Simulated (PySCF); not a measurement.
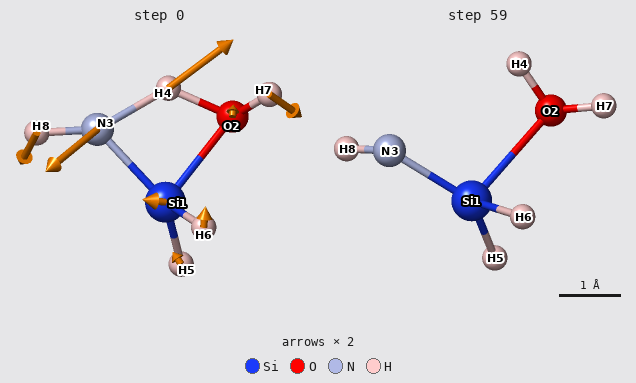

The structure of SiNH5O (coarse preliminary run) before (left) and after (right) a relaxation, at one scale. The orange arrows give the displacements, magnified 2 times.

The picture is a ball-and-stick view, seen face on.

The reaction that was planned forms O2–H4 and breaks Si1–O2, N3–H4 (atoms numbered from 1 in input order).

Theory: PySCF 2.14.0, RKS PBE0-D4/def2-SVP, partitioned rational-function steps on a Bofill-updated Hessian. 

Q: Summarise the run.

A: The relaxation stopped without meeting its thresholds, so the last structure isn't shown to be converged. Over 59 geometry steps the energy rises by 0.150 eV. The largest moves after the best rigid fit, 0.70 Å, are those of N3 and H4. By element the largest moves are N 0.70 Å, H 0.69 Å, Si 0.21 Å, O 0.11 Å. Among the contacts that change: N3–H4 1.424 → 2.668 Å, Si1–H4 1.957 → 2.436 Å, Si1–O2 1.892 → 2.112 Å, O2–H4 1.162 → 0.978 Å. Bond angles that change, for instance: Si1–O2–H4 75.5° → 97.2°, O2–Si1–N3 80.6° → 102.2°, O2–Si1–H6 103.0° → 92.7°. Among other motions, groups turn about Si1–N3 by about 80°, Si1–O2 by about 25°.

Time and hardware: the PySCF run behind this (8 atoms in its input) lasted 3.9 min of wall time on 4 threads of Intel Xeon at 2.6 GHz. The host was shared with other jobs.
